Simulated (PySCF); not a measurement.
NMR shielding calculation, with input and output: C₇H₅NO

System: C₇H₅NO, SMILES C#Cc1ccc[n+]([O-])c1.
Method: GIAO PBE0/IGLO-II NMR shielding, non-relativistic, gas phase (PySCF 2.14.0).

The geometry comes from this level: GFN2-xTB. Figures and captions count atoms from 1; the log counts them from 0 in places.

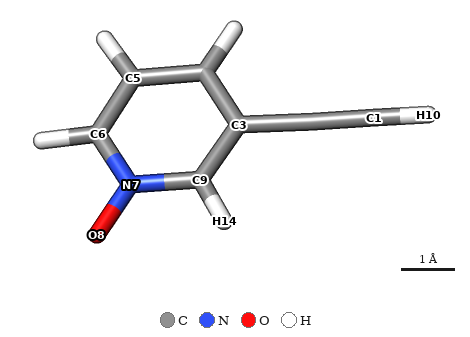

The input geometry (stick view, seen at a tilt; atoms are numbered from 1 in the order of the input).

## Results in brief

```tsv
quantity	value
outcome	converged
total energy	−399.225658 hartree
HOMO	−6.48 eV
LUMO	−1.67 eV
dipole moment	3.84 D
isotropic shielding, C	42.7 to 105.8 ppm
isotropic shielding, N	−65.2 ppm
isotropic shielding, O	−130.4 ppm
isotropic shielding, H	23.9 to 29.4 ppm
hardware	1 CPU thread, shared host
wall time	57 s
peak memory	0.91 GiB
```

## Remarks

Settings noted for this run: PBE0/IGLO-II.

## Input
```
{"job": {"kind": "nmr", "xc": "PBE0", "basis": "IGLO-II", "pop": false}, "charge": 0, "multiplicity": 1}
C      3.170319    -0.791109     0.671777
C      2.028084    -0.513200     0.430037
C      0.692937    -0.148407     0.129108
C      0.414775     1.048339    -0.535753
C     -0.910739     1.347543    -0.797784
C     -1.908757     0.484802    -0.409059
N     -1.638293    -0.676636     0.235895
O     -2.562877    -1.448542     0.581225
C     -0.347881    -0.983243     0.498490
H      4.165216    -1.044806     0.888483
H      1.213943     1.708327    -0.829664
H     -1.176463     2.259598    -1.308522
H     -2.954906     0.674914    -0.589673
H     -0.186036    -1.918052     1.013274
```

The first line tells a small driver script what to run in PySCF; the rest is the geometry in Å.

Run as:
```bash
OMP_NUM_THREADS=1 python <driver script> task.json out
```

## The program's output
```
coarse grid: 12856 points
cycle   1  E = -399.0727426389  dE =  2.001e+00  |g| = 9.267e-01  |ddm| = 3.531e+00
cycle   2  E = -398.2111324183  dE =  8.616e-01  |g| = 2.198e+00  |ddm| = 3.074e+00
cycle   3  E = -399.2012324601  dE = -9.901e-01  |g| = 3.834e-01  |ddm| = 2.618e+00
cycle   4  E = -399.2295168136  dE = -2.828e-02  |g| = 2.049e-01  |ddm| = 4.606e-01
cycle   5  E = -399.2386219657  dE = -9.105e-03  |g| = 6.056e-02  |ddm| = 1.838e-01
cycle   6  E = -399.2394070909  dE = -7.851e-04  |g| = 2.209e-02  |ddm| = 5.177e-02
cycle   7  E = -399.2395124684  dE = -1.054e-04  |g| = 7.961e-03  |ddm| = 1.654e-02
cycle   8  E = -399.2395272927  dE = -1.482e-05  |g| = 2.323e-03  |ddm| = 6.946e-03
cycle   9  E = -399.2395285223  dE = -1.230e-06  |g| = 4.070e-04  |ddm| = 1.739e-03
final grid: 127520 points
cycle  10  E = -399.2256302940  dE = -6.132e-05  |g| = 1.192e-02  |ddm| = 2.661e-02
cycle  11  E = -399.2255226894  dE =  1.076e-04  |g| = 2.578e-02  |ddm| = 2.856e-02
cycle  12  E = -399.2256555933  dE = -1.329e-04  |g| = 3.086e-03  |ddm| = 2.317e-02
cycle  13  E = -399.2256575746  dE = -1.981e-06  |g| = 9.467e-04  |ddm| = 2.814e-03
cycle  14  E = -399.2256577273  dE = -1.527e-07  |g| = 3.814e-04  |ddm| = 7.241e-04
cycle  15  E = -399.2256577632  dE = -3.597e-08  |g| = 1.137e-04  |ddm| = 2.997e-04
cycle  16  E = -399.2256577659  dE = -2.708e-09  |g| = 2.731e-05  |ddm| = 7.726e-05
cycle  17  E = -399.2256577661  dE = -1.539e-10  |g| = 1.284e-05  |ddm| = 2.883e-05
```

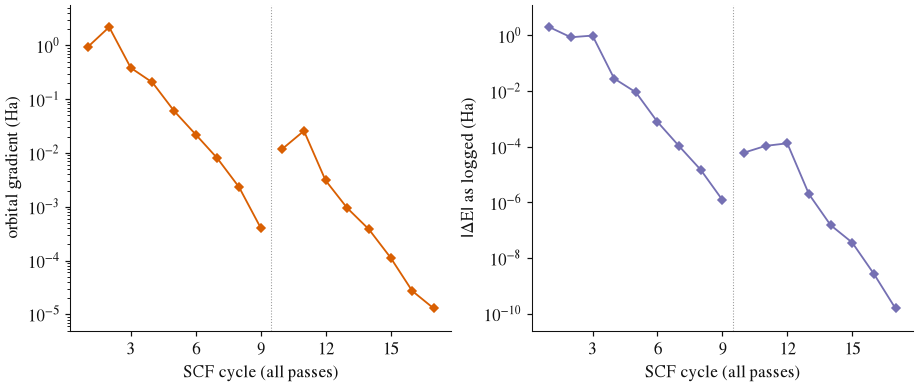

Convergence of the self-consistent field: orbital gradient and size of the energy change against the SCF cycle. The dotted line marks the change from a coarse to the final integration grid. The first 9 cycles use a coarse grid, the final grid takes over at cycle 10, and the field converges after 17 cycles in all.

```
converged SCF energy = -399.2256577661

GIAO shielding tensors (ppm)
atom      isotropic    diamagn.    paramagn.     s11        s22        s33       span
  0 C       99.317     264.345    -165.028     40.924     48.713    208.313    167.388
  1 C      105.792     264.375    -158.583      4.775     13.357    299.244    294.469
  2 C       61.226     253.634    -192.408    -40.791     57.515    166.954    207.745
  3 C       60.496     253.225    -192.729    -36.717     42.515    175.690    212.408
  4 C       57.812     254.910    -197.099    -53.521     52.000    174.956    228.478
  5 C       46.013     252.581    -206.568    -31.308     40.190    129.156    160.464
  6 N      -65.233     309.659    -374.893   -179.131   -161.223    144.654    323.785
  7 O     -130.372     396.787    -527.159   -406.476   -154.951    170.311    576.787
  8 C       42.694     253.973    -211.279    -30.891     35.063    123.911    154.802
  9 H       29.364      31.682      -2.318     25.283     26.027     36.782     11.499
 10 H       25.054      30.980      -5.926     22.632     24.060     28.470      5.837
 11 H       24.851      29.809      -4.958     22.482     24.543     27.527      5.044
 12 H       24.078      29.501      -5.423     21.364     24.201     26.668      5.304
 13 H       23.891      30.968      -7.077     20.685     22.880     28.107      7.421
```

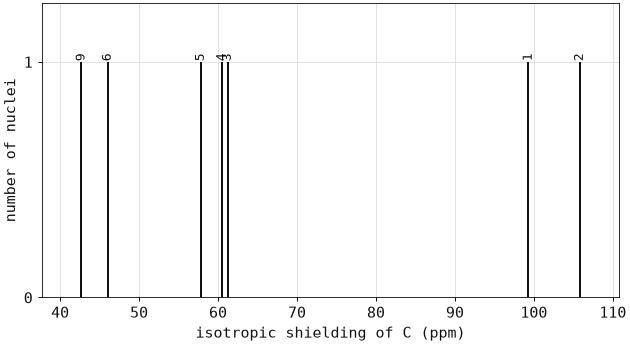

Isotropic shieldings of the carbon nuclei in this fixed geometry, labelled by atom number; shielding grows to the right, so chemical shift grows to the left. The least shielded is C9 (42.7 ppm), the most shielded C2 (105.8 ppm).

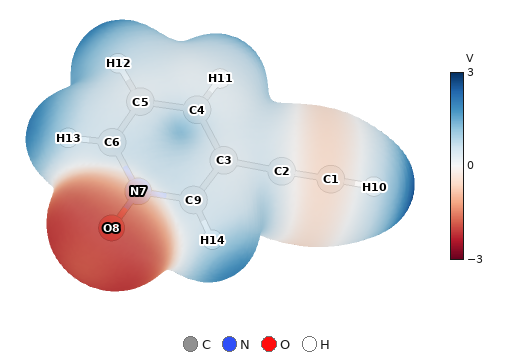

The electrostatic potential painted on the density surface at 0.004 e/bohr³, seen at a tilt; the colour scale runs from red (negative) to blue (positive). Its dipole moment is 3.84 D.

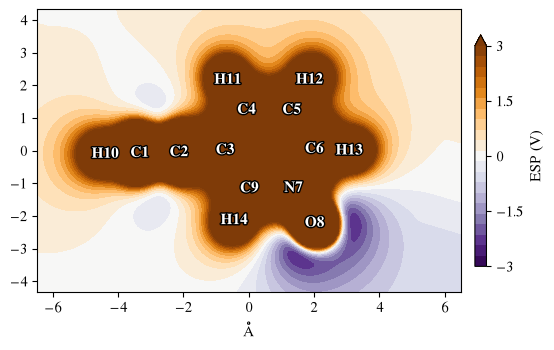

Electrostatic potential on the molecular plane.

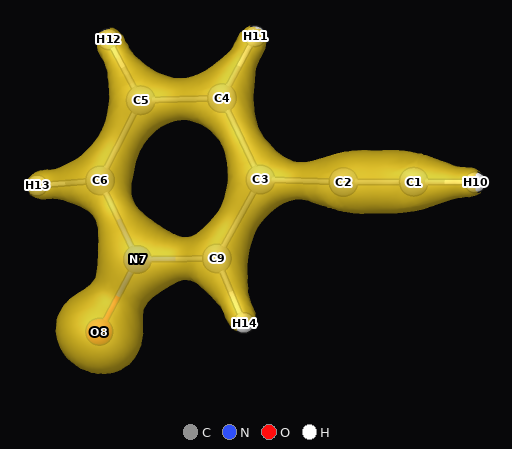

Isosurface of the electron density at 1.5 e/Å³ (yellow), seen at a tilt. At this value the surface is in one piece. On the grid the lowest density along these lines, outside the cores, is 2.8 e/Å³ (C–C, 1.20 Å), 3.1 e/Å³ (N–O, 1.25 Å), 2.2 e/Å³ (C–N, 1.35 Å) and 2 e/Å³ (C–H, 1.05 Å).

Hardware used: one thread of Arm Neoverse N1. The machine was shared with other jobs.
